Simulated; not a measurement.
**Molecular dynamics, with input and output: SiH3OF (part 1 of 4)**

SiH3OF, computed with RKS r2SCANh/def2-SVP.

It belongs to a series of runs on one base structure; here: dynamics from the highest image of the converged band. Figures and captions count atoms from 1; the log counts them from 0 in places.

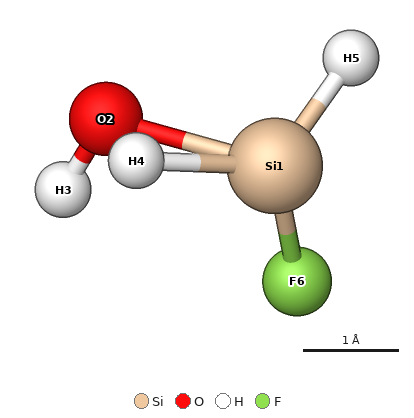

The input geometry (ball-and-stick view, seen at a tilt; atoms are numbered from 1 in the order of the input). Bond lengths as drawn: F–Si 1.64 Å, H–O 0.97 Å, H–Si 1.50 to 1.63 Å and O–Si 1.90 Å.

## Input
```yaml
crystal:
  periodic: [false, false, false]
  atoms:
    - { symbol: Si, position_ang: [0.177676, 0.073516, -0.350748] }
    - { symbol: O, position_ang: [0.681102, 0.194429, 1.472403] }
    - { symbol: H, position_ang: [0.550177, -0.664125, 1.907795] }
    - { symbol: H, position_ang: [1.529904, -0.034966, 0.544965] }
    - { symbol: H, position_ang: [-0.741954, 1.251184, -0.511046] }
    - { symbol: F, position_ang: [-0.837606, -1.207437, -0.288067] }
basis:
  gaussian: { orbitals: def2-SVP }
hamiltonian:
  xc: r2scanh
md:
  timestep: 0.5
  n_steps: 200
  ensemble: nve
  temperature: 300.0
  initial_velocities: maxwell_boltzmann
  seed: 3932
```

Launch command:
```bash
dft run input.yaml --threads 1 --pin off --max-ram 2048MiB --backend cpu --events-out ev --progress --plain --runs-dir out
```

## Log
```
Engine: dft, aarch64-unknown-linux-gnu
Functional definition: r2SCANh
  parameter a = 0.1
  parameter k0 = 0.174
  parameter k1 = 0.065
  parameter a1 = 4.9479
  exchange = (1 - a)*r2scan_x(k0 = k0, k1 = k1, a1 = a1) + a*exact_x
  correlation = r2scan_c
614 factors; integrals over basis functions are off by at most 4.6e-4 eV
mean field evaluation 1: about -12675.4692 eV, gradient 5.1e1 eV
mean field evaluation 2: about -12657.2329 eV, gradient 1.1e2 eV
mean field evaluation 4: about -12679.8935 eV, gradient 7.9e0 eV
mean field evaluation 8: about -12680.0076 eV, gradient 8.6e-2 eV
mean field -12680.00757909 eV, -465.9816837137 hartree, gradient 5.9e-5 eV, S^2 0.000000; 0 other end points of the search recorded, 0 dependent functions left out
the calculation of the forces begins
reference -12680.00758636 eV, -465.9816839810 hartree; 17, 17 occupied and 44, 44 virtual orbitals, 614 factors
md step     0: t =     0.00 fs  T =   300.0 K  F+E_penalty+E_count = -12680.00757909 eV  E_kin = 0.155112 eV  conserved = -12679.85246709 eV  (24 SCF iters)
these checks for a lower state are left out or cut short: starts, cluster_reference, orbital_swaps, neighbouring_geometries, increment
614 factors; integrals over basis functions are off by at most 4.6e-4 eV
mean field evaluation 16: about -12680.0002 eV, gradient 8.1e-1 eV
mean field -12680.00544916 eV, -465.9816054404 hartree, gradient 2.7e-5 eV, S^2 0.000000; 0 other end points of the search recorded, 0 dependent functions left out
the calculation of the forces begins
reference -12680.00545644 eV, -465.9816057078 hartree; 17, 17 occupied and 44, 44 virtual orbitals, 614 factors
md step     1: t =     0.50 fs  T =   295.9 K  F+E_penalty+E_count = -12680.00544916 eV  E_kin = 0.153006 eV  conserved = -12679.85244317 eV  (25 SCF iters)
[... from here on the SCF iterations and repeated set-up lines of each step are left out, up to the last step ...]
md step     2: t =     1.00 fs  T =   283.8 K  F+E_penalty+E_count = -12679.99908858 eV  E_kin = 0.146739 eV  conserved = -12679.85235005 eV  (26 SCF iters)
md step     3: t =     1.50 fs  T =   266.5 K  F+E_penalty+E_count = -12679.99000703 eV  E_kin = 0.137784 eV  conserved = -12679.85222314 eV  (25 SCF iters)
md step     4: t =     2.00 fs  T =   247.8 K  F+E_penalty+E_count = -12679.98023949 eV  E_kin = 0.128136 eV  conserved = -12679.85210337 eV  (26 SCF iters)
md step     5: t =     2.50 fs  T =   231.5 K  F+E_penalty+E_count = -12679.97169766 eV  E_kin = 0.119674 eV  conserved = -12679.85202366 eV  (25 SCF iters)
md step     6: t =     3.00 fs  T =   219.8 K  F+E_penalty+E_count = -12679.96564354 eV  E_kin = 0.113642 eV  conserved = -12679.85200138 eV  (26 SCF iters)
md step     7: t =     3.50 fs  T =   213.5 K  F+E_penalty+E_count = -12679.96241469 eV  E_kin = 0.110380 eV  conserved = -12679.85203475 eV  (24 SCF iters)
md step     8: t =     4.00 fs  T =   211.5 K  F+E_penalty+E_count = -12679.96145989 eV  E_kin = 0.109357 eV  conserved = -12679.85210302 eV  (26 SCF iters)
md step     9: t =     4.50 fs  T =   211.8 K  F+E_penalty+E_count = -12679.96167463 eV  E_kin = 0.109502 eV  conserved = -12679.85217256 eV  (25 SCF iters)
md step    10: t =     5.00 fs  T =   212.2 K  F+E_penalty+E_count = -12679.96193220 eV  E_kin = 0.109722 eV  conserved = -12679.85221022 eV  (26 SCF iters)
md step    11: t =     5.50 fs  T =   211.6 K  F+E_penalty+E_count = -12679.96159655 eV  E_kin = 0.109396 eV  conserved = -12679.85220088 eV  (26 SCF iters)
md step    12: t =     6.00 fs  T =   210.0 K  F+E_penalty+E_count = -12679.96074695 eV  E_kin = 0.108587 eV  conserved = -12679.85216008 eV  (26 SCF iters)
md step    13: t =     6.50 fs  T =   208.5 K  F+E_penalty+E_count = -12679.95993894 eV  E_kin = 0.107811 eV  conserved = -12679.85212765 eV  (25 SCF iters)
md step    14: t =     7.00 fs  T =   207.8 K  F+E_penalty+E_count = -12679.95960775 eV  E_kin = 0.107467 eV  conserved = -12679.85214106 eV  (25 SCF iters)
md step    15: t =     7.50 fs  T =   207.5 K  F+E_penalty+E_count = -12679.95951427 eV  E_kin = 0.107308 eV  conserved = -12679.85220617 eV  (25 SCF iters)
md step    16: t =     8.00 fs  T =   205.7 K  F+E_penalty+E_count = -12679.95866252 eV  E_kin = 0.106371 eV  conserved = -12679.85229106 eV  (25 SCF iters)
md step    17: t =     8.50 fs  T =   200.1 K  F+E_penalty+E_count = -12679.95578432 eV  E_kin = 0.103439 eV  conserved = -12679.85234521 eV  (25 SCF iters)
md step    18: t =     9.00 fs  T =   189.0 K  F+E_penalty+E_count = -12679.95008124 eV  E_kin = 0.097746 eV  conserved = -12679.85233515 eV  (24 SCF iters)
md step    19: t =     9.50 fs  T =   173.1 K  F+E_penalty+E_count = -12679.94174499 eV  E_kin = 0.089487 eV  conserved = -12679.85225834 eV  (25 SCF iters)
md step    20: t =    10.00 fs  T =   154.5 K  F+E_penalty+E_count = -12679.93200365 eV  E_kin = 0.079863 eV  conserved = -12679.85214021 eV  (25 SCF iters)
md step    21: t =    10.50 fs  T =   136.8 K  F+E_penalty+E_count = -12679.92273509 eV  E_kin = 0.070717 eV  conserved = -12679.85201814 eV  (25 SCF iters)
md step    22: t =    11.00 fs  T =   123.7 K  F+E_penalty+E_count = -12679.91588180 eV  E_kin = 0.063956 eV  conserved = -12679.85192584 eV  (25 SCF iters)
md step    23: t =    11.50 fs  T =   118.0 K  F+E_penalty+E_count = -12679.91291154 eV  E_kin = 0.061027 eV  conserved = -12679.85188440 eV  (25 SCF iters)
md step    24: t =    12.00 fs  T =   121.0 K  F+E_penalty+E_count = -12679.91448326 eV  E_kin = 0.062587 eV  conserved = -12679.85189673 eV  (25 SCF iters)
md step    25: t =    12.50 fs  T =   132.4 K  F+E_penalty+E_count = -12679.92039750 eV  E_kin = 0.068449 eV  conserved = -12679.85194822 eV  (25 SCF iters)
md step    26: t =    13.00 fs  T =   150.5 K  F+E_penalty+E_count = -12679.92983529 eV  E_kin = 0.077827 eV  conserved = -12679.85200860 eV  (25 SCF iters)
md step    27: t =    13.50 fs  T =   173.7 K  F+E_penalty+E_count = -12679.94183691 eV  E_kin = 0.089796 eV  conserved = -12679.85204115 eV  (25 SCF iters)
md step    28: t =    14.00 fs  T =   200.9 K  F+E_penalty+E_count = -12679.95588347 eV  E_kin = 0.103868 eV  conserved = -12679.85201553 eV  (25 SCF iters)
md step    29: t =    14.50 fs  T =   232.9 K  F+E_penalty+E_count = -12679.97236543 eV  E_kin = 0.120441 eV  conserved = -12679.85192415 eV  (25 SCF iters)
md step    30: t =    15.00 fs  T =   272.5 K  F+E_penalty+E_count = -12679.99269416 eV  E_kin = 0.140904 eV  conserved = -12679.85179026 eV  (25 SCF iters)
md step    31: t =    15.50 fs  T =   323.6 K  F+E_penalty+E_count = -12680.01894580 eV  E_kin = 0.167289 eV  conserved = -12679.85165692 eV  (26 SCF iters)
md step    32: t =    16.00 fs  T =   390.0 K  F+E_penalty+E_count = -12680.05321644 eV  E_kin = 0.201657 eV  conserved = -12679.85155982 eV  (25 SCF iters)
md step    33: t =    16.50 fs  T =   475.0 K  F+E_penalty+E_count = -12680.09711250 eV  E_kin = 0.245615 eV  conserved = -12679.85149791 eV  (25 SCF iters)
md step    34: t =    17.00 fs  T =   580.9 K  F+E_penalty+E_count = -12680.15177308 eV  E_kin = 0.300338 eV  conserved = -12679.85143498 eV  (24 SCF iters)
md step    35: t =    17.50 fs  T =   710.0 K  F+E_penalty+E_count = -12680.21842790 eV  E_kin = 0.367103 eV  conserved = -12679.85132495 eV  (24 SCF iters)
md step    36: t =    18.00 fs  T =   866.4 K  F+E_penalty+E_count = -12680.29910316 eV  E_kin = 0.447957 eV  conserved = -12679.85114586 eV  (24 SCF iters)
md step    37: t =    18.50 fs  T =  1056.1 K  F+E_penalty+E_count = -12680.39698195 eV  E_kin = 0.546068 eV  conserved = -12679.85091369 eV  (24 SCF iters)
md step    38: t =    19.00 fs  T =  1287.1 K  F+E_penalty+E_count = -12680.51617479 eV  E_kin = 0.665495 eV  conserved = -12679.85068023 eV  (26 SCF iters)
md step    39: t =    19.50 fs  T =  1567.4 K  F+E_penalty+E_count = -12680.66094429 eV  E_kin = 0.810428 eV  conserved = -12679.85051610 eV  (24 SCF iters)
md step    40: t =    20.00 fs  T =  1903.3 K  F+E_penalty+E_count = -12680.83460253 eV  E_kin = 0.984096 eV  conserved = -12679.85050631 eV  (23 SCF iters)
md step    41: t =    20.50 fs  T =  2296.8 K  F+E_penalty+E_count = -12681.03826389 eV  E_kin = 1.187535 eV  conserved = -12679.85072938 eV  (24 SCF iters)
md step    42: t =    21.00 fs  T =  2743.4 K  F+E_penalty+E_count = -12681.26968929 eV  E_kin = 1.418441 eV  conserved = -12679.85124815 eV  (24 SCF iters)
md step    43: t =    21.50 fs  T =  3230.7 K  F+E_penalty+E_count = -12681.52245167 eV  E_kin = 1.670378 eV  conserved = -12679.85207365 eV  (24 SCF iters)
md step    44: t =    22.00 fs  T =  3738.0 K  F+E_penalty+E_count = -12681.78584282 eV  E_kin = 1.932703 eV  conserved = -12679.85313964 eV  (24 SCF iters)
md step    45: t =    22.50 fs  T =  4238.7 K  F+E_penalty+E_count = -12682.04589294 eV  E_kin = 2.191591 eV  conserved = -12679.85430158 eV  (24 SCF iters)
md step    46: t =    23.00 fs  T =  4703.9 K  F+E_penalty+E_count = -12682.28748507 eV  E_kin = 2.432121 eV  conserved = -12679.85536398 eV  (24 SCF iters)
md step    47: t =    23.50 fs  T =  5107.6 K  F+E_penalty+E_count = -12682.49702306 eV  E_kin = 2.640859 eV  conserved = -12679.85616425 eV  (24 SCF iters)
md step    48: t =    24.00 fs  T =  5430.7 K  F+E_penalty+E_count = -12682.66455585 eV  E_kin = 2.807913 eV  conserved = -12679.85664332 eV  (24 SCF iters)
md step    49: t =    24.50 fs  T =  5662.4 K  F+E_penalty+E_count = -12682.78452299 eV  E_kin = 2.927694 eV  conserved = -12679.85682939 eV  (23 SCF iters)
md step    50: t =    25.00 fs  T =  5799.3 K  F+E_penalty+E_count = -12682.85526793 eV  E_kin = 2.998481 eV  conserved = -12679.85678728 eV  (23 SCF iters)
md step    51: t =    25.50 fs  T =  5843.9 K  F+E_penalty+E_count = -12682.87807890 eV  E_kin = 3.021508 eV  conserved = -12679.85657041 eV  (24 SCF iters)
md step    52: t =    26.00 fs  T =  5802.8 K  F+E_penalty+E_count = -12682.85650761 eV  E_kin = 3.000302 eV  conserved = -12679.85620549 eV  (23 SCF iters)
md step    53: t =    26.50 fs  T =  5686.8 K  F+E_penalty+E_count = -12682.79604550 eV  E_kin = 2.940323 eV  conserved = -12679.85572230 eV  (24 SCF iters)
md step    54: t =    27.00 fs  T =  5509.4 K  F+E_penalty+E_count = -12682.70377259 eV  E_kin = 2.848600 eV  conserved = -12679.85517290 eV  (24 SCF iters)
md step    55: t =    27.50 fs  T =  5286.0 K  F+E_penalty+E_count = -12682.58767348 eV  E_kin = 2.733049 eV  conserved = -12679.85462487 eV  (24 SCF iters)
md step    56: t =    28.00 fs  T =  5031.6 K  F+E_penalty+E_count = -12682.45566378 eV  E_kin = 2.601520 eV  conserved = -12679.85414389 eV  (24 SCF iters)
md step    57: t =    28.50 fs  T =  4759.5 K  F+E_penalty+E_count = -12682.31461746 eV  E_kin = 2.460843 eV  conserved = -12679.85377493 eV  (24 SCF iters)
md step    58: t =    29.00 fs  T =  4479.6 K  F+E_penalty+E_count = -12682.16967855 eV  E_kin = 2.316143 eV  conserved = -12679.85353563 eV  (25 SCF iters)
md step    59: t =    29.50 fs  T =  4198.1 K  F+E_penalty+E_count = -12682.02399824 eV  E_kin = 2.170586 eV  conserved = -12679.85341265 eV  (24 SCF iters)
md step    60: t =    30.00 fs  T =  3917.7 K  F+E_penalty+E_count = -12681.87895688 eV  E_kin = 2.025593 eV  conserved = -12679.85336359 eV  (24 SCF iters)
md step    61: t =    30.50 fs  T =  3639.0 K  F+E_penalty+E_count = -12681.73483779 eV  E_kin = 1.881510 eV  conserved = -12679.85332758 eV  (28 SCF iters)
md step    62: t =    31.00 fs  T =  3362.6 K  F+E_penalty+E_count = -12681.59181164 eV  E_kin = 1.738576 eV  conserved = -12679.85323591 eV  (24 SCF iters)
md step    63: t =    31.50 fs  T =  3090.6 K  F+E_penalty+E_count = -12681.45099255 eV  E_kin = 1.597948 eV  conserved = -12679.85304502 eV  (24 SCF iters)
md step    64: t =    32.00 fs  T =  2828.3 K  F+E_penalty+E_count = -12681.31510976 eV  E_kin = 1.462349 eV  conserved = -12679.85276123 eV  (24 SCF iters)
md step    65: t =    32.50 fs  T =  2583.8 K  F+E_penalty+E_count = -12681.18839246 eV  E_kin = 1.335946 eV  conserved = -12679.85244645 eV  (24 SCF iters)
md step    66: t =    33.00 fs  T =  2366.3 K  F+E_penalty+E_count = -12681.07563969 eV  E_kin = 1.223463 eV  conserved = -12679.85217717 eV  (24 SCF iters)
md step    67: t =    33.50 fs  T =  2183.7 K  F+E_penalty+E_count = -12680.98105658 eV  E_kin = 1.129064 eV  conserved = -12679.85199299 eV  (24 SCF iters)
md step    68: t =    34.00 fs  T =  2042.0 K  F+E_penalty+E_count = -12680.90767857 eV  E_kin = 1.055816 eV  conserved = -12679.85186305 eV  (24 SCF iters)
md step    69: t =    34.50 fs  T =  1945.8 K  F+E_penalty+E_count = -12680.85777770 eV  E_kin = 1.006046 eV  conserved = -12679.85173192 eV  (23 SCF iters)
md step    70: t =    35.00 fs  T =  1899.5 K  F+E_penalty+E_count = -12680.83368116 eV  E_kin = 0.982107 eV  conserved = -12679.85157424 eV  (24 SCF iters)
md step    71: t =    35.50 fs  T =  1908.4 K  F+E_penalty+E_count = -12680.83814276 eV  E_kin = 0.986710 eV  conserved = -12679.85143246 eV  (24 SCF iters)
md step    72: t =    36.00 fs  T =  1977.2 K  F+E_penalty+E_count = -12680.87370561 eV  E_kin = 1.022287 eV  conserved = -12679.85141825 eV  (24 SCF iters)
md step    73: t =    36.50 fs  T =  2107.0 K  F+E_penalty+E_count = -12680.94107936 eV  E_kin = 1.089409 eV  conserved = -12679.85167029 eV  (24 SCF iters)
md step    74: t =    37.00 fs  T =  2291.5 K  F+E_penalty+E_count = -12681.03710811 eV  E_kin = 1.184789 eV  conserved = -12679.85231940 eV  (28 SCF iters)
md step    75: t =    37.50 fs  T =  2513.3 K  F+E_penalty+E_count = -12681.15293920 eV  E_kin = 1.299491 eV  conserved = -12679.85344832 eV  (27 SCF iters)
md step    76: t =    38.00 fs  T =  2742.4 K  F+E_penalty+E_count = -12681.27298772 eV  E_kin = 1.417936 eV  conserved = -12679.85505203 eV  (27 SCF iters)
md step    77: t =    38.50 fs  T =  2936.8 K  F+E_penalty+E_count = -12681.37538318 eV  E_kin = 1.518418 eV  conserved = -12679.85696526 eV  (24 SCF iters)
md step    78: t =    39.00 fs  T =  3048.7 K  F+E_penalty+E_count = -12681.43504188 eV  E_kin = 1.576304 eV  conserved = -12679.85873749 eV  (23 SCF iters)
md step    79: t =    39.50 fs  T =  3039.1 K  F+E_penalty+E_count = -12681.43090566 eV  E_kin = 1.571342 eV  conserved = -12679.85956396 eV  (23 SCF iters)
md step    80: t =    40.00 fs  T =  2899.9 K  F+E_penalty+E_count = -12681.35784836 eV  E_kin = 1.499366 eV  conserved = -12679.85848283 eV  (23 SCF iters)
md step    81: t =    40.50 fs  T =  2678.0 K  F+E_penalty+E_count = -12681.23973681 eV  E_kin = 1.384639 eV  conserved = -12679.85509793 eV  (23 SCF iters)
md step    82: t =    41.00 fs  T =  2480.7 K  F+E_penalty+E_count = -12681.13317725 eV  E_kin = 1.282641 eV  conserved = -12679.85053578 eV  (23 SCF iters)
md step    83: t =    41.50 fs  T =  2439.3 K  F+E_penalty+E_count = -12681.10874998 eV  E_kin = 1.261220 eV  conserved = -12679.84753001 eV  (22 SCF iters)
md step    84: t =    42.00 fs  T =  2635.2 K  F+E_penalty+E_count = -12681.21095169 eV  E_kin = 1.362498 eV  conserved = -12679.84845323 eV  (23 SCF iters)
md step    85: t =    42.50 fs  T =  3041.5 K  F+E_penalty+E_count = -12681.42543151 eV  E_kin = 1.572593 eV  conserved = -12679.85283807 eV  (23 SCF iters)
md step    86: t =    43.00 fs  T =  3535.9 K  F+E_penalty+E_count = -12681.68602778 eV  E_kin = 1.828219 eV  conserved = -12679.85780891 eV  (23 SCF iters)
md step    87: t =    43.50 fs  T =  3974.1 K  F+E_penalty+E_count = -12681.91557103 eV  E_kin = 2.054760 eV  conserved = -12679.86081070 eV  (23 SCF iters)
md step    88: t =    44.00 fs  T =  4259.1 K  F+E_penalty+E_count = -12682.06338878 eV  E_kin = 2.202148 eV  conserved = -12679.86124062 eV  (22 SCF iters)
md step    89: t =    44.50 fs  T =  4363.7 K  F+E_penalty+E_count = -12682.11613537 eV  E_kin = 2.256215 eV  conserved = -12679.85992053 eV  (22 SCF iters)
md step    90: t =    45.00 fs  T =  4312.2 K  F+E_penalty+E_count = -12682.08753039 eV  E_kin = 2.229579 eV  conserved = -12679.85795184 eV  (24 SCF iters)
md step    91: t =    45.50 fs  T =  4151.7 K  F+E_penalty+E_count = -12682.00266959 eV  E_kin = 2.146583 eV  conserved = -12679.85608697 eV  (26 SCF iters)
md step    92: t =    46.00 fs  T =  3930.0 K  F+E_penalty+E_count = -12681.88660047 eV  E_kin = 2.031949 eV  conserved = -12679.85465107 eV  (24 SCF iters)
md step    93: t =    46.50 fs  T =  3685.0 K  F+E_penalty+E_count = -12681.75897432 eV  E_kin = 1.905280 eV  conserved = -12679.85369401 eV  (24 SCF iters)
md step    94: t =    47.00 fs  T =  3442.2 K  F+E_penalty+E_count = -12681.63291025 eV  E_kin = 1.779777 eV  conserved = -12679.85313359 eV  (24 SCF iters)
md step    95: t =    47.50 fs  T =  3216.6 K  F+E_penalty+E_count = -12681.51594732 eV  E_kin = 1.663098 eV  conserved = -12679.85284953 eV  (23 SCF iters)
md step    96: t =    48.00 fs  T =  3015.2 K  F+E_penalty+E_count = -12681.41170258 eV  E_kin = 1.558967 eV  conserved = -12679.85273562 eV  (24 SCF iters)
md step    97: t =    48.50 fs  T =  2840.7 K  F+E_penalty+E_count = -12681.32145715 eV  E_kin = 1.468739 eV  conserved = -12679.85271827 eV  (24 SCF iters)
md step    98: t =    49.00 fs  T =  2693.2 K  F+E_penalty+E_count = -12681.24527714 eV  E_kin = 1.392510 eV  conserved = -12679.85276686 eV  (25 SCF iters)
md step    99: t =    49.50 fs  T =  2571.8 K  F+E_penalty+E_count = -12681.18256725 eV  E_kin = 1.329708 eV  conserved = -12679.85285962 eV  (24 SCF iters)
md step   100: t =    50.00 fs  T =  2474.6 K  F+E_penalty+E_count = -12681.13243038 eV  E_kin = 1.279475 eV  conserved = -12679.85295524 eV  (24 SCF iters)
md step   101: t =    50.50 fs  T =  2401.0 K  F+E_penalty+E_count = -12681.09437161 eV  E_kin = 1.241429 eV  conserved = -12679.85294296 eV  (24 SCF iters)
md step   102: t =    51.00 fs  T =  2354.2 K  F+E_penalty+E_count = -12681.06987437 eV  E_kin = 1.217193 eV  conserved = -12679.85268125 eV  (24 SCF iters)
md step   103: t =    51.50 fs  T =  2344.5 K  F+E_penalty+E_count = -12681.06432247 eV  E_kin = 1.212226 eV  conserved = -12679.85209641 eV  (24 SCF iters)
md step   104: t =    52.00 fs  T =  2391.5 K  F+E_penalty+E_count = -12681.08780295 eV  E_kin = 1.236504 eV  conserved = -12679.85129926 eV  (24 SCF iters)
md step   105: t =    52.50 fs  T =  2519.2 K  F+E_penalty+E_count = -12681.15316785 eV  E_kin = 1.302546 eV  conserved = -12679.85062190 eV  (24 SCF iters)
md step   106: t =    53.00 fs  T =  2747.4 K  F+E_penalty+E_count = -12681.27100509 eV  E_kin = 1.420528 eV  conserved = -12679.85047699 eV  (24 SCF iters)
md step   107: t =    53.50 fs  T =  3080.0 K  F+E_penalty+E_count = -12681.44361410 eV  E_kin = 1.592494 eV  conserved = -12679.85111992 eV  (24 SCF iters)
```

Timing: the r2SCANh/def2-SVP dynamics run behind this (6 atoms in its input) took 8.5 min of wall time on one thread of Arm Neoverse V1, with a peak memory of 0.12 GiB. The host was shared, so the time is rough. The program was a development build.
